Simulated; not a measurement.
Run report: CeGdMo₂C₃, density-of-states calculation

System: CeGdMo₂C₃ (defect cell, 7 atoms in the cell).
Method: DFT with PBE, PAW plane waves, no spin polarisation.

The structure is a cell with a generated defect. It belongs to a series of runs on one base structure; here: another self-consistent electronic state. Figures and captions count atoms from 1; the log counts them from 0 in places.

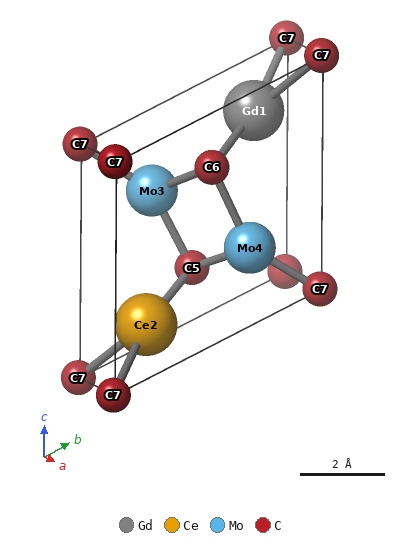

*The structure (ball-and-stick view of the cell of the calculation, seen slightly off an axis; atoms are numbered from 1 in the order of the input).*

### The input
```yaml
crystal:
  lattice:
    - [0.059759, 3.370474, -0.026751]
    - [5.864643, -1.579602, 0.09112]
    - [2.174308, 0.082386, -5.207546]
  atoms:
    - { symbol: Gd, position: [0.387515, 0.769133, 0.824787] }
    - { symbol: Ce, position: [0.603007, 0.216477, 0.175492] }
    - { symbol: Mo, position: [0.174162, 0.313306, 0.673345] }
    - { symbol: Mo, position: [0.837357, 0.678079, 0.31226] }
    - { symbol: C, position: [0.250039, 0.497998, 0.265288] }
    - { symbol: C, position: [0.756322, 0.505184, 0.729186] }
    - { symbol: C, position: [0.006426, 0.991489, 0.005857] }
kpoints:
  mp_grid: { grid: [6, 4, 4], shift: [0.5, 0.5, 0.5] }
magnetization:
  spin_polarized: false
scf:
  occupations: { method: fermi_dirac }
  lower_state_search: "off"
  max_iter: 200
hamiltonian:
  pseudopotentials: { kind: paw }
  xc: pbe
basis:
  ecutwfc: 420
  fft_grid_basis: typed
output:
  forces: true
  stress: true
  eigenvalues: true
  populations: true
  elf: true
  write_potential: true
  volumetric_format: npy
  dos:
    e_range: [-12, 8]
    de: 0.05
    projected: { site_lists: { C: [C], Ce: [Ce], Gd: [Gd], Mo: [Mo] } }
checkpoint:
  read: saved_state
```

Run on 1 thread of an Arm (aarch64) CPU, shared host.

Run as:
```bash
dft run input.yaml --threads 1 --pin off --max-ram 2560MiB --backend cpu --events-out ev --progress --plain --runs-dir out
```

### Output
```
Warning: checkpoint.read: basis.xc_grid differs: saved 1, current 2 (points along each axis for each point of the dense box; where the key is left out runs that use forces, runs that use the stress, dielectric runs by a finite field, finite-displacement phonons, runs of phonons.displacement_patterns under a GGA or a meta-GGA, phonons by method: dfpt, dielectric runs by the response, runs on support functions, runs on PAW files under a meta-GGA or a hybrid on one, runs at kind: all_electron or under a hybrid on a GGA, runs under a text's formulas of a gradient, and runs on PAW files that evaluate rPW86 or Becke's exchange or LYP's correlation can take a finer level, which can go by the root key accuracy; a number is taken as typed: the saved number, typed, holds this deck to the state's level, where the deck is accepted there); the SCF iterates at this deck's level from the saved density; a trajectory continued from that state goes on on another energy surface; basis.xc_grid: 1, typed and accepted, keeps it on the saved one
Gd: projections on atomic orbitals take those of the free atom [Kr 4d10] 4f7 5s2 5p6 5d1 6s2, of charge +0.00 (hamiltonian.pseudopotentials.projection_atoms); the dataset's partial waves leave at most 2.5e-4 of an orbital's norm unspanned inside its sphere
Ce: projections on atomic orbitals take those of the free atom [Kr 4d10] 4f1 5s2 5p6 5d1 6s2, of charge +0.00 (hamiltonian.pseudopotentials.projection_atoms); the dataset's partial waves leave at most 1.4e-5 of an orbital's norm unspanned inside its sphere
band count auto-derived: 50 (N_el = 70.0; filled up to band 35; 42 by the electrons, moments and atoms)
Engine: dft, aarch64-unknown-linux-gnu
Pseudopotentials: kind: paw
Pseudopotential: Gd, paw, valence charge 18, recommended cutoff 420 eV (normal), Gd.paw
Pseudopotential: Ce, paw, valence charge 12, recommended cutoff 420 eV (normal), Ce.paw
Pseudopotential: Mo, paw, valence charge 14, recommended cutoff 420 eV (normal), Mo.paw
Pseudopotential: C, paw, valence charge 4, recommended cutoff 420 eV (normal), C.paw
Functional definition: PBE
  parameter kappa = 0.804
  parameter beta = 0.06672455060314922
  exchange = pbe_x(kappa = kappa, mu = beta*pi^2/3)
  correlation = pbe_c(beta = beta)
Crystal: 7 atoms, lattice volume = 103.990 Å³
Basis set: ecut = 420 eV, 2053 PW (Γ), exchange–correlation on 48×90×80 points (8 copies of the dense FFT grid, shifted against one another)
Bands: 50, of which v1, the nominal top of the filled ones, is band 35 counted from 1 (34 counted from 0)
Symmetry: 1 space group operations
Space group: P1 (ITA 1), of the structure as read, at distance tolerance 4.7e-5 Å
k-points: 48 of 96 (time reversal used)
Non-local potential: Gd, projectors of the file, l = 0: 3, l = 1: 2, l = 2: 2, l = 3: 3
Non-local potential: Ce, projectors of the file, l = 0: 3, l = 1: 2, l = 2: 2, l = 3: 3
Non-local potential: Mo, projectors of the file, l = 0: 3, l = 1: 2, l = 2: 2, l = 3: 1
Non-local potential: C, projectors of the file, l = 0: 2, l = 1: 2, l = 2: 1
PAW form: soft (Blöchl's): semilocal exchange-correlation on the pseudo side does not see the compensation charge
PAW one-centre angular grid: Gd, 590 points (default); XC on 64 Gauss nodes
PAW one-centre angular grid: Ce, 590 points (default); XC on 64 Gauss nodes
PAW one-centre angular grid: Mo, 590 points (default); XC on 64 Gauss nodes
PAW one-centre angular grid: C, 110 points (default); XC on 64 Gauss nodes
Initial density: read from a saved state, or passed on in memory by an earlier SCF of this step, an earlier step, the calling program or the single point that the run made first
Initial wavefunctions: pseudopotential atomic-orbital guess
Functional: x = pbe(κ = 0.804, μ = 0.2195149727645171), c = pbe(β = 0.06672455060314922)
iter 1 solved again at ethr=3.67e-5 eV; its pass at ethr=3.10e-3 eV (dr2=2.57e-2 eV) is discarded
SCF iter   1: F=—  HF=-26567.455086 eV  |F-HF|=—  |Δ(HF+E_count)|=         —  Δρ=4.12e-3  dr2=9.98e-3  ethr=3.67e-5  ⟨swp⟩=2.0  Hψ=12746  notcnv=0
preconditioner: auto → Kerker (q_TF=auto, 2.554 Å⁻¹)  [metal: Δε(μ)=0.002 eV  Ē_g=7.903 eV  σ=0.100 eV  W_gap=0.01  n_scr=32 (ndim 8)  ℏωp=25.7 eV  f_vac=0.001  D(μ)=27.70/eV (n_scr^D=588)]
SCF iter   2: F=—  HF=-26567.461248 eV  |F-HF|=—  |Δ(HF+E_count)|=   6.16e-3  Δρ=2.76e-3  dr2=3.19e-3  ethr=1.43e-5  ⟨swp⟩=1.0  Hψ=2400  notcnv=0
SCF iter   3: F=—  HF=-26567.462460 eV  |F-HF|=—  |Δ(HF+E_count)|=   1.21e-3  Δρ=3.77e-3  dr2=5.09e-3  ethr=4.56e-6  ⟨swp⟩=1.0  Hψ=2400  notcnv=0
SCF iter   4: F=—  HF=-26567.462429 eV  |F-HF|=—  |Δ(HF+E_count)|=   3.11e-5  Δρ=1.58e-3  dr2=1.23e-3  ethr=4.56e-6  ⟨swp⟩=1.0  Hψ=2400  notcnv=0
SCF iter   5: F=—  HF=-26567.463430 eV  |F-HF|=—  |Δ(HF+E_count)|=   1.00e-3  Δρ=1.25e-3  dr2=5.10e-4  ethr=1.75e-6  ⟨swp⟩=1.0  Hψ=2400  notcnv=0
SCF iter   6: F=—  HF=-26567.463350 eV  |F-HF|=—  |Δ(HF+E_count)|=   7.99e-5  Δρ=1.53e-4  dr2=1.89e-5  ethr=7.28e-7  ⟨swp⟩=1.0  Hψ=2400  notcnv=0
SCF iter   7: F=—  HF=-26567.463340 eV  |F-HF|=—  |Δ(HF+E_count)|=   9.92e-6  Δρ=1.76e-4  dr2=7.77e-6  ethr=2.70e-8  ⟨swp⟩=1.8  Hψ=2892  notcnv=0
SCF iter   8: F=—  HF=-26567.463351 eV  |F-HF|=—  |Δ(HF+E_count)|=   1.10e-5  Δρ=3.78e-4  dr2=4.23e-5  ethr=1.11e-8  ⟨swp⟩=1.4  Hψ=2426  notcnv=0  recentre
SCF iter   9: F=—  HF=-26567.463351 eV  |F-HF|=—  |Δ(HF+E_count)|=   3.27e-7  Δρ=5.35e-5  dr2=1.12e-6  ethr=1.11e-8  ⟨swp⟩=1.0  Hψ=2436  notcnv=0
SCF iter  10: F=—  HF=-26567.463352 eV  |F-HF|=—  |Δ(HF+E_count)|=   1.56e-6  Δρ=1.07e-4  dr2=3.46e-6  ethr=1.60e-9  ⟨swp⟩=2.2  Hψ=3781  notcnv=0  recentre
SCF iter  11: F=—  HF=-26567.463352 eV  |F-HF|=—  |Δ(HF+E_count)|=   6.33e-7  Δρ=1.46e-5  dr2=1.15e-7  ethr=1.60e-9  ⟨swp⟩=1.0  Hψ=2400  notcnv=0
SCF iter  12: F=-26567.463352 eV  HF=-26567.463352 eV  |F-HF|=4.54e-8  |Δ(HF+E_count)|=   2.88e-8  Δρ=1.24e-5  dr2=6.79e-8  ethr=1.43e-10  ⟨swp⟩=8.8  Hψ=16557  notcnv=0
SCF 1 converged in 12 iterations: F = -26567.463352 eV  dr2 = 6.79e-8
  greatest PAW one-centre occupation: 0.998 electrons in one spin orbital (limit 2), on the Mo atom at site 3 (counted from 0), in its partial waves of l = 0
```

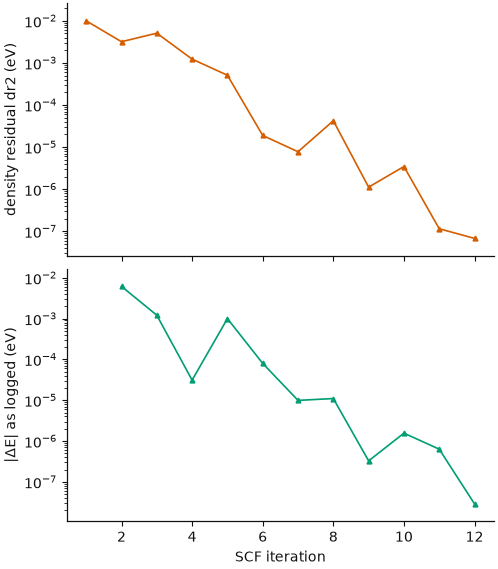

*Convergence of the self-consistent field: density residual dr2 and size of the energy change against the SCF iteration.*

The residual falls unevenly and jumps up by a factor of two or more 2 times on the way down.

```
SCF converged after 12 iterations
Free energy (F): -26567.463352 eV
Harris-Foulkes:  -26567.463352 eV  (|F-HF|=4.54e-8)
Internal energy: -26566.621386 eV  (E = F + TS)
E sigma→0 (E₀):  -26567.042369 eV
Entropy (-TS):   -0.841965 eV (-120.281 meV/atom)
Fermi energy:    15.922908 eV
--- Per-component energies (eV) ---
  E_band       = -45.076865
  E_kinetic    = 1937.814134
  E_local      = -4610.949570  (includes V_loc(G=0)·N_el)
  E_nonlocal   = 607.232549
  E_hartree    = 1768.254300
  E_xc         = -975.290590
  E_vxc        = -1147.444470  (∫ρ·V_xc dr)
  E_paw        = -18619.960199  (= ΣΔE_a)
  E_vpaw       = -368.244444  (= ΣTr[D̂ρ^β])
  E_aug_tail   = 0.000090  (compensation charges beyond the density's cutoff)
  E_ewald      = -6673.722101
  E_smearing   = -0.841965  (= −TS)
  E_closure    = -0.000000  (closes the sum)
  Σ components = -26567.463352   (vs F -26567.463352, Δ=0.00e0)
--- Forces (eV/Å), atoms counted from 1 ---
  atom   1  Gd     0.81599720     0.01910493     0.82543701
  atom   2  Ce    -0.69006511     0.34460432    -0.78161454
  atom   3  Mo     0.04738026    -0.44613832     0.06889953
  atom   4  Mo     0.71056890     0.04498735    -1.60598806
  atom   5  C     -0.40750813     0.08935123     0.15900686
  atom   6  C     -0.59473074     0.08655909     0.23040602
  atom   7  C      0.11838436    -0.13849082     1.10385265
  max |Σ_I F_I| component: 2.67e-5 eV/Å
--- Stress (GPa, compression-positive) ---
        5.797978      -3.496771      -3.430346
       -3.496760       3.340797       2.007933
       -3.430369       2.007935       5.579435
  P = ⅓ Tr σ = 4.9061 GPa (49.061 kbar)
--- Band table (eV; the first three rows and the last of 48) ---
  k-point 0: bands = ["-44.9656", "-44.8979", "-25.6564", "-19.3447", "-19.1519", "-19.0623", "-18.9815", "-18.9640", "-18.9181", "-18.1043", "-3.8642", "-3.8519", "-3.3476", "-1.3457", "-1.1000", "-0.4008", "4.9834", "5.8801", "7.0042", "10.9749", "11.5215", "11.9284", "12.1164", "12.4058", "12.8643", "13.3011", "13.9035", "14.1285", "14.7002", "15.0290", "15.4471", "15.7035", "15.7989", "15.8803", "15.9076", "15.9601", "15.9950", "16.0684", "16.2511", "16.4238", "16.5544", "16.6896", "16.7156", "16.7877", "16.8951", "16.9493", "17.5642", "17.7152", "18.5788", "18.9596"]
  k-point 1: bands = ["-44.9656", "-44.8979", "-25.6569", "-19.3444", "-19.1519", "-19.0719", "-18.9830", "-18.9592", "-18.9228", "-18.0888", "-3.8852", "-3.8432", "-3.3484", "-1.3832", "-1.1289", "-0.4007", "5.4056", "5.8964", "6.6489", "11.3629", "11.5521", "11.8863", "12.2401", "12.4608", "12.6686", "13.1856", "13.6311", "13.9019", "14.8202", "15.2292", "15.3701", "15.6804", "15.8193", "15.8765", "15.9155", "15.9487", "15.9756", "16.0599", "16.2103", "16.3679", "16.5459", "16.6640", "16.6882", "16.7687", "16.9176", "16.9485", "17.4004", "17.7249", "18.2676", "19.1352"]
  k-point 2: bands = ["-44.9656", "-44.8979", "-25.6569", "-19.3368", "-19.1534", "-19.0707", "-18.9855", "-18.9606", "-18.9297", "-18.0856", "-3.8886", "-3.8221", "-3.3491", "-1.3687", "-1.1781", "-0.3996", "5.5012", "5.9460", "6.5413", "11.2798", "11.4082", "11.9201", "12.2367", "12.3443", "12.6000", "13.1823", "13.7575", "13.8233", "15.0664", "15.1902", "15.6531", "15.8020", "15.8511", "15.8765", "15.9077", "15.9311", "15.9947", "16.0755", "16.2857", "16.4440", "16.5113", "16.6442", "16.7001", "16.7453", "16.9069", "17.0526", "17.4101", "17.5506", "18.0445", "18.7901"]
  k-point 47: bands = ["-44.9404", "-44.9068", "-25.6040", "-19.3549", "-19.3239", "-19.0316", "-19.0194", "-18.9700", "-18.9422", "-17.9557", "-4.1603", "-3.7581", "-3.6745", "-1.8407", "-1.0251", "-0.9585", "5.8901", "6.0514", "6.5665", "11.2429", "11.4971", "12.0331", "12.3592", "12.9336", "13.2116", "13.3913", "13.6183", "14.1887", "14.6430", "15.0528", "15.1692", "15.4671", "15.7947", "15.8474", "15.8881", "15.9407", "15.9984", "16.0798", "16.1778", "16.4034", "16.5212", "16.5994", "16.6961", "16.7885", "16.8783", "16.9447", "17.1756", "17.7282", "18.2933", "19.1991"]
--- Löwdin populations: 7 sites ---
  site symbol       q [e]
     0     Gd     17.7482
     1     Ce     11.8187
     2     Mo     13.3907
     3     Mo     13.3768
     4      C      4.4847
     5      C      4.4876
     6      C      4.5073
  spilling = 0.002656 (of n_electrons = 70.000000)
```

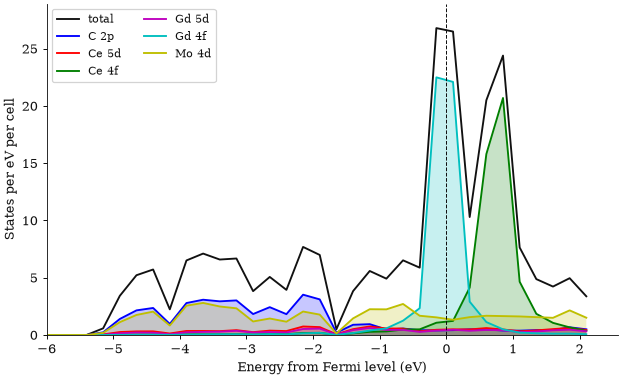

*Density of states (projected on Löwdin-orthogonalised atomic shells), with energies from the Fermi level.*

There are states at the Fermi level: a metal at this level of theory.

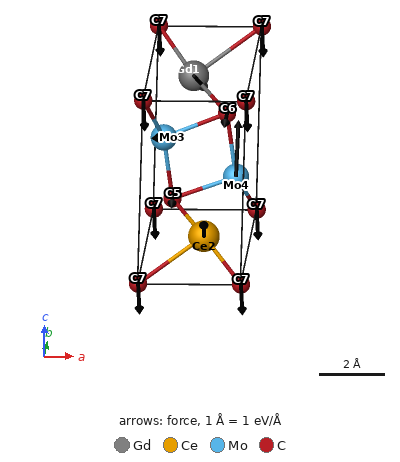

*Forces on the atoms as black arrows (ball-and-stick view of the cell of the calculation, seen at an oblique angle; atoms are numbered from 1 in the order of the input).*

The largest act on Mo4 (1.76 eV/Å); Gd1 (1.16 eV/Å); C7 (1.12 eV/Å); Ce2 (1.10 eV/Å), among others. The geometry is not a stationary point of this energy.

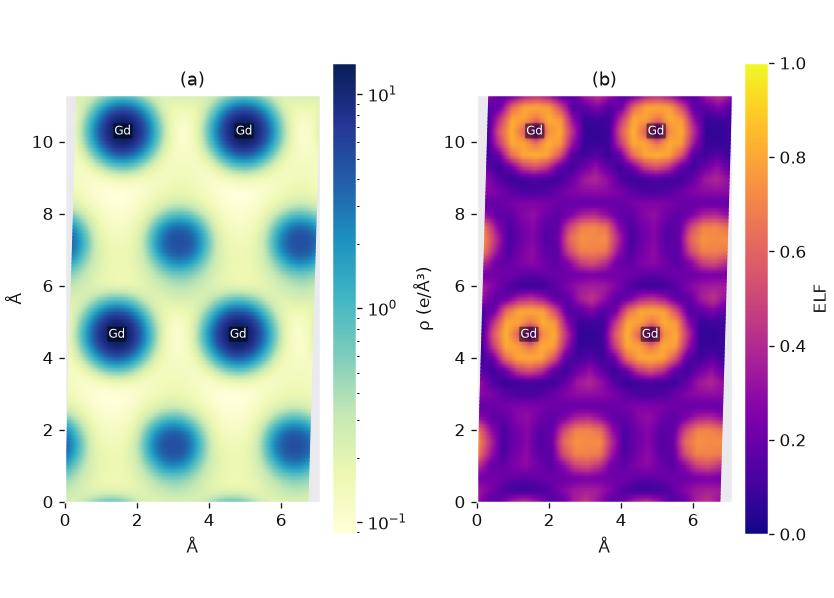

*(a) valence pseudo-density; (b) electron localisation function on the plane of lattice vectors 1 and 3 of the input at fractional height 0.769 along vector 2, 2 × 2 cells, interpolated from points about 0.3 Å apart.*

The plane passes within 0.2 Å of Gd sites. The density in this plane falls to 0.091 e/Å³ at its lowest. The fields are smooth PAW fields, not the true ones close to the nuclei.

### Key numbers

| quantity | value |
| --- | --- |
| outcome | converged |
| electrons treated | 70 |
| free energy | −26567.4634 eV |
| Fermi energy | 15.923 eV |
| pressure | 4.91 GPa |
| electronic character | metal |
| largest force (length of the vector) | 1.757 eV/Å |
| wall time | 49 s |
| peak memory | 0.56 GiB |

### Remarks

The f shell of Ce and Gd is treated without spin polarisation, U or localised f states, so volume, moduli and energies can differ much from those of the real material. This electronic state lies 1004 meV per atom above the lowest one found.
